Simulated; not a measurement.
## Geometry relaxation of BNH₄OF (part 1 of 2)

System: BNH₄OF, multiplicity 2.
Method: UHF/6-31G*.

The run did not end well. The input holds or restrains some coordinates. It belongs to a series of runs on one base structure; here: pulled along the bonds that form and break, towards end B.

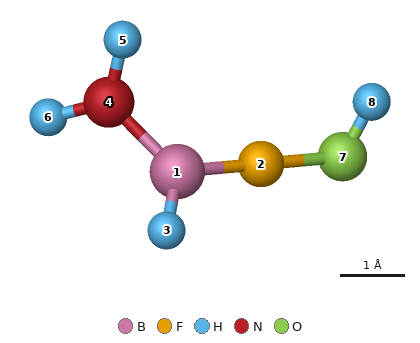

Fig. 1: The starting structure (ball-and-stick view, seen at a tilt; atoms are numbered from 1 in the order of the input). Bond lengths as drawn: B–F 1.57 Å, B–H 1.19 Å, B–N 1.55 Å, F–O 1.53 Å, H–N 1.06 Å and H–O 1.01 Å.

### Input file
```yaml
crystal:
  periodic: [false, false, false]
  atoms:
    - { symbol: B, position_ang: [0.0, 0.0, 0.0] }
    - { symbol: F, position_ang: [0.0, 0.0, 1.57] }
    - { symbol: H, position_ang: [1.0305, 0.0, -0.595] }
    - { symbol: "N", position_ang: [-1.3423, 0.0, -0.775] }
    - { symbol: H, position_ang: [-2.0112, -0.8164, -0.6764] }
    - { symbol: H, position_ang: [-1.5914, 0.8164, -1.4036] }
    - { symbol: O, position_ang: [0.0, 0.0, 3.1] }
    - { symbol: H, position_ang: [-0.5144, -0.8011, 3.4371] }
magnetization:
  spin_polarized: true
  initial_magnetization: 1
basis:
  gaussian: { orbitals: "6-31G*" }
hamiltonian:
  xc: hf
relax:
  f_tol: 0.15
  max_steps: 25
  restrain:
    - { distance: [1, 6], at: 1.23, k: 30.0 }
    - { distance: [0, 1], at: 2.52, k: 30.0 }
output:
  orbitals: {}
```

Run as:
```bash
dft run input.yaml --threads 1 --pin off --max-ram 2048MiB --backend cpu --events-out ev --progress --plain --runs-dir out
```

### Log
```
The last accepted step is kept in [file] (removed where the run ends without a failure and the disk answers)
Engine: dft, x86_64-unknown-linux-gnu
Functional definition: HF
  exchange = exact_x
  correlation = 0
735 factors; integrals over basis functions are off by at most 4.3e-4 eV
mean field evaluation 1: about -6950.2846 eV, gradient 2.9e1 eV
mean field evaluation 2: about -6950.3283 eV, gradient 2.9e1 eV
mean field evaluation 4: about -6954.6686 eV, gradient 3.6e0 eV
mean field evaluation 8: about -6954.8628 eV, gradient 3.6e-1 eV
mean field -6954.86577396 eV, -255.5866030155 hartree, gradient 2.5e-5 eV, S^2 0.761037; 0 other end points of the search recorded, 0 dependent functions left out
the calculation of the forces begins
reference -6954.86577396 eV, -255.5866030155 hartree; 17, 16 occupied and 51, 52 virtual orbitals, 735 factors
relax step   1: F+E_penalty+E_count = -6954.86577396 eV  Δ(F+E_penalty+E_count) = +0.000e0 eV  max|allowed force component| = 1.780e1 eV/Å  E_restraint = 14.88750000 eV  max|allowed force component, restraints' pulls added| = 2.680e1 eV/Å  Δτ_max = 0.0000 Å  (51 SCF iters, accepted)
  distance F 1 - O 6 = 1.5300 Å
  distance B 0 - F 1 = 1.5700 Å
these checks for a lower state are left out or cut short: starts, cluster_reference, orbital_swaps, neighbouring_geometries, increment
735 factors; integrals over basis functions are off by at most 6.7e-4 eV
mean field evaluation 16: about -6954.5120 eV, gradient 6.2e-1 eV
mean field -6954.52224918 eV, -255.5739787128 hartree, gradient 2.1e-5 eV, S^2 0.801453; 0 other end points of the search recorded, 0 dependent functions left out
[... from here on the field's lines of each further geometry are left out, up to the last ...]
relax step   2: F+E_penalty+E_count = -6954.52224918 eV  Δ(F+E_penalty+E_count) = +3.435e-1 eV  max|allowed force component| = 1.392e1 eV/Å  E_restraint = 7.97060409 eV  max|allowed force component, restraints' pulls added| = 1.641e1 eV/Å  Δτ_max = 0.1935 Å  (57 SCF iters, accepted)
relax step   3: F+E_penalty+E_count = -6953.54309360 eV  Δ(F+E_penalty+E_count) = +9.792e-1 eV  max|allowed force component| = 3.351e0 eV/Å  E_restraint = 2.50522904 eV  max|allowed force component, restraints' pulls added| = 1.394e1 eV/Å  Δτ_max = 0.1951 Å  (72 SCF iters, accepted)
relax step   4: F+E_penalty+E_count = -6953.63797054 eV  Δ(F+E_penalty+E_count) = -9.488e-2 eV  max|allowed force component| = 3.489e0 eV/Å  E_restraint = 0.11739220 eV  max|allowed force component, restraints' pulls added| = 2.761e0 eV/Å  Δτ_max = 0.1948 Å  (58 SCF iters, accepted)
relax step   5: F+E_penalty+E_count = -6954.26859166 eV  Δ(F+E_penalty+E_count) = -6.306e-1 eV  max|allowed force component| = 1.433e0 eV/Å  E_restraint = 0.25199891 eV  max|allowed force component, restraints' pulls added| = 2.111e0 eV/Å  Δτ_max = 0.1921 Å  (65 SCF iters, accepted)
relax step   6: F+E_penalty+E_count = -6954.36510828 eV  Δ(F+E_penalty+E_count) = -9.652e-2 eV  max|allowed force component| = 2.225e0 eV/Å  E_restraint = 0.24979063 eV  max|allowed force component, restraints' pulls added| = 1.793e0 eV/Å  Δτ_max = 0.1915 Å  (52 SCF iters, accepted)
relax step   7: F+E_penalty+E_count = -6954.37259981 eV  Δ(F+E_penalty+E_count) = -7.492e-3 eV  max|allowed force component| = 1.642e0 eV/Å  E_restraint = 0.31767482 eV  max|allowed force component, restraints' pulls added| = 5.124e0 eV/Å  Δτ_max = 0.1922 Å  (72 SCF iters, rejected (line search))
relax step   8: F+E_penalty+E_count = -6954.38692604 eV  Δ(F+E_penalty+E_count) = -2.182e-2 eV  max|allowed force component| = 3.230e0 eV/Å  E_restraint = 0.11893467 eV  max|allowed force component, restraints' pulls added| = 1.185e0 eV/Å  Δτ_max = 0.0935 Å  (50 SCF iters, accepted)
relax step   9: F+E_penalty+E_count = -6954.41407584 eV  Δ(F+E_penalty+E_count) = -2.715e-2 eV  max|allowed force component| = 2.947e0 eV/Å  E_restraint = 0.12884206 eV  max|allowed force component, restraints' pulls added| = 5.729e-1 eV/Å  Δτ_max = 0.0896 Å  (47 SCF iters, accepted)
relax step  10: F+E_penalty+E_count = -6954.47165443 eV  Δ(F+E_penalty+E_count) = -5.758e-2 eV  max|allowed force component| = 1.352e0 eV/Å  E_restraint = 0.23792299 eV  max|allowed force component, restraints' pulls added| = 2.221e0 eV/Å  Δτ_max = 0.1463 Å  (64 SCF iters, rejected (line search))
relax step  11: F+E_penalty+E_count = -6954.42668795 eV  Δ(F+E_penalty+E_count) = -1.261e-2 eV  max|allowed force component| = 2.745e0 eV/Å  E_restraint = 0.13370040 eV  max|allowed force component, restraints' pulls added| = 1.524e-1 eV/Å  Δτ_max = 0.0731 Å  (53 SCF iters, accepted)
relax step  12: F+E_penalty+E_count = -6954.45371752 eV  Δ(F+E_penalty+E_count) = -2.703e-2 eV  max|allowed force component| = 2.232e0 eV/Å  E_restraint = 0.15833177 eV  max|allowed force component, restraints' pulls added| = 7.096e-1 eV/Å  Δτ_max = 0.0734 Å  (53 SCF iters, accepted)
relax step  13: F+E_penalty+E_count = -6954.42830122 eV  Δ(F+E_penalty+E_count) = +2.542e-2 eV  max|allowed force component| = 2.549e0 eV/Å  E_restraint = 0.13706382 eV  max|allowed force component, restraints' pulls added| = 2.286e-1 eV/Å  Δτ_max = 0.0882 Å  (68 SCF iters, rejected (line search))
relax step  14: F+E_penalty+E_count = -6954.43970689 eV  Δ(F+E_penalty+E_count) = +1.401e-2 eV  max|allowed force component| = 2.545e0 eV/Å  E_restraint = 0.13719183 eV  max|allowed force component, restraints' pulls added| = 1.646e-1 eV/Å  Δτ_max = 0.0426 Å  (48 SCF iters, accepted)
relax step  15: F+E_penalty+E_count = -6954.44544617 eV  Δ(F+E_penalty+E_count) = -5.739e-3 eV  max|allowed force component| = 2.423e0 eV/Å  E_restraint = 0.14073677 eV  max|allowed force component, restraints' pulls added| = 2.621e-1 eV/Å  Δτ_max = 0.0563 Å  (63 SCF iters, accepted)
relax step  16: F+E_penalty+E_count = -6954.46975316 eV  Δ(F+E_penalty+E_count) = -2.431e-2 eV  max|allowed force component| = 1.965e0 eV/Å  E_restraint = 0.16670623 eV  max|allowed force component, restraints' pulls added| = 8.229e-1 eV/Å  Δτ_max = 0.0822 Å  (63 SCF iters, rejected (line search))
relax step  17: F+E_penalty+E_count = -6954.44389586 eV  Δ(F+E_penalty+E_count) = +1.550e-3 eV  max|allowed force component| = 2.463e0 eV/Å  E_restraint = 0.13611478 eV  max|allowed force component, restraints' pulls added| = 1.371e-1 eV/Å  Δτ_max = 0.0411 Å  (61 SCF iters, accepted)
relax step  18: F+E_penalty+E_count = -6954.44861672 eV  Δ(F+E_penalty+E_count) = -4.721e-3 eV  max|allowed force component| = 2.386e0 eV/Å  E_restraint = 0.13881694 eV  max|allowed force component, restraints' pulls added| = 1.879e-1 eV/Å  Δτ_max = 0.0411 Å  (49 SCF iters, accepted)
relax step  19: F+E_penalty+E_count = -6954.45568336 eV  Δ(F+E_penalty+E_count) = -7.067e-3 eV  max|allowed force component| = 2.250e0 eV/Å  E_restraint = 0.14415118 eV  max|allowed force component, restraints' pulls added| = 3.031e-1 eV/Å  Δτ_max = 0.0621 Å  (47 SCF iters, accepted)
relax step  20: F+E_penalty+E_count = -6954.44621672 eV  Δ(F+E_penalty+E_count) = +9.467e-3 eV  max|allowed force component| = 2.394e0 eV/Å  E_restraint = 0.13119857 eV  max|allowed force component, restraints' pulls added| = 4.622e-2 eV/Å  Δτ_max = 0.0510 Å  (49 SCF iters, accepted)
relax step  21: F+E_penalty+E_count = -6954.49298911 eV  Δ(F+E_penalty+E_count) = -4.677e-2 eV  max|allowed force component| = 1.589e0 eV/Å  E_restraint = 0.18667841 eV  max|allowed force component, restraints' pulls added| = 1.099e0 eV/Å  Δτ_max = 0.1389 Å  (51 SCF iters, rejected (line search))
relax step  22: F+E_penalty+E_count = -6954.45313900 eV  Δ(F+E_penalty+E_count) = -6.922e-3 eV  max|allowed force component| = 2.312e0 eV/Å  E_restraint = 0.13490277 eV  max|allowed force component, restraints' pulls added| = 2.610e-1 eV/Å  Δτ_max = 0.0677 Å  (53 SCF iters, accepted)
relax step  23: F+E_penalty+E_count = -6954.46893704 eV  Δ(F+E_penalty+E_count) = -1.580e-2 eV  max|allowed force component| = 2.054e0 eV/Å  E_restraint = 0.14864596 eV  max|allowed force component, restraints' pulls added| = 3.644e-1 eV/Å  Δτ_max = 0.0691 Å  (49 SCF iters, accepted)
the calculation of the forces begins
reference -6954.46383404 eV, -255.5718319960 hartree; 17, 16 occupied and 51, 52 virtual orbitals, 735 factors
relax step  24: F+E_penalty+E_count = -6954.46383404 eV  Δ(F+E_penalty+E_count) = +5.103e-3 eV  max|allowed force component| = 2.129e0 eV/Å  E_restraint = 0.13842472 eV  max|allowed force component, restraints' pulls added| = 1.680e-1 eV/Å  Δτ_max = 0.1068 Å  (50 SCF iters, accepted)
  distance F 1 - O 6 = 1.3252 Å
  distance B 0 - F 1 = 2.5332 Å
these checks for a lower state are left out or cut short: starts, cluster_reference, orbital_swaps, neighbouring_geometries, increment
735 factors; integrals over basis functions are off by at most 3.9e-4 eV
mean field evaluation 192: about -6954.4658 eV, gradient 2.2e-5 eV
mean field -6954.46583578 eV, -255.5719055585 hartree, gradient 2.2e-5 eV, S^2 0.755147; 0 other end points of the search recorded, 0 dependent functions left out
the calculation of the forces begins
reference -6954.46583578 eV, -255.5719055585 hartree; 17, 16 occupied and 51, 52 virtual orbitals, 735 factors
relax step  25: F+E_penalty+E_count = -6954.46583578 eV  Δ(F+E_penalty+E_count) = -2.002e-3 eV  max|allowed force component| = 2.129e0 eV/Å  E_restraint = 0.13453082 eV  max|allowed force component, restraints' pulls added| = 2.348e-1 eV/Å  Δτ_max = 0.1602 Å  (61 SCF iters, accepted)
  distance F 1 - O 6 = 1.3236 Å
  distance B 0 - F 1 = 2.5343 Å
```

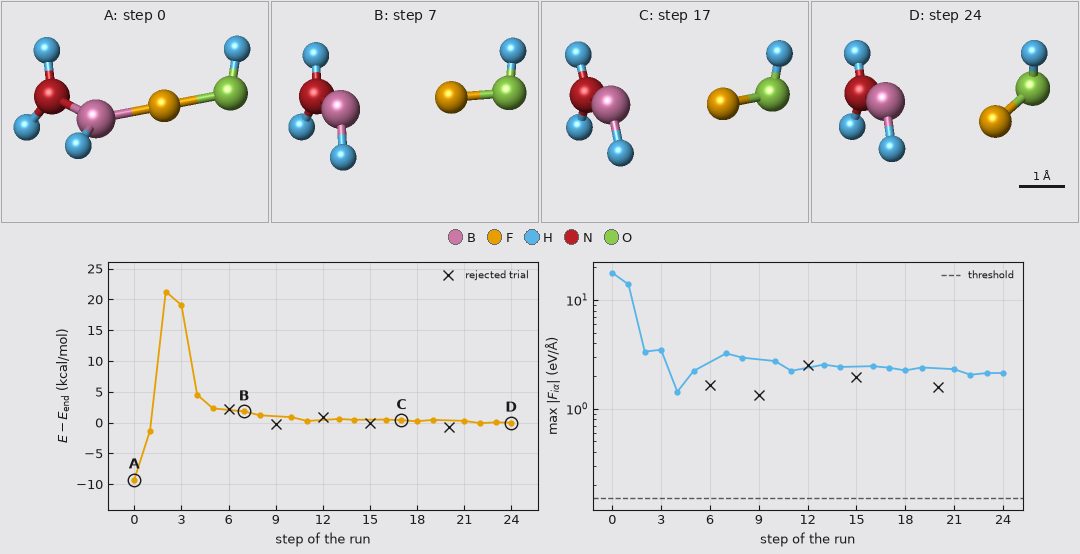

Fig. 2: Frames of the restrained relaxation (ball-and-stick view, seen at a tilt) above the curves, on which the letters mark them (the first geometry is step 0 here and step 1 in the log).

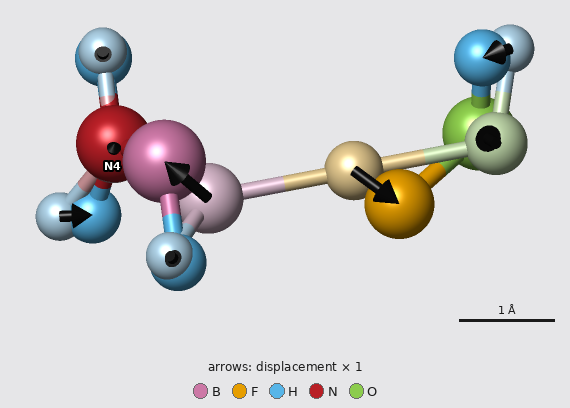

Fig. 3: Start (faint) and end (solid) with the displacements as black arrows, at true length (ball-and-stick view, seen at a tilt). The two geometries are laid on each other by the best rigid fit. The relaxation stopped without meeting its thresholds, so the last structure isn't shown to be converged. B1 moves most after the best rigid fit: 0.67 Å. Largest moves by element: B 0.67 Å, F 0.61 Å, O 0.47 Å, H 0.35 Å, N 0.12 Å. Distances before and after: B1–F2 1.570 → 2.534 Å, F2–O7 1.530 → 1.324 Å, B1–N4 1.550 → 1.386 Å, N4–H5 1.060 → 0.996 Å. Bonds break: B1–F2 (1.57 → 2.53 Å). Among the angles that change: F2–O7–H8 109.5° → 101.3°, H5–N4–H6 120.0° → 113.4°, H3–B1–N4 120.0° → 123.9°. The energy rises by 9.22 kcal/mol in 24 geometry steps. Largest force component: 18 eV/Å at the start, 2.1 eV/Å at the end. The line search rejected the trial steps at points 6, 9, 12, 15, 20 (counted from 0) and went back. (Atoms are counted from 1 in the order of the input.)

Timing: the run behind this (8 atoms in its input) lasted 21 s of wall time on one thread of Intel Xeon 6975P-C (Granite Rapids), with a peak memory of 0.16 GiB. The host was shared with other jobs. The program was a development build.
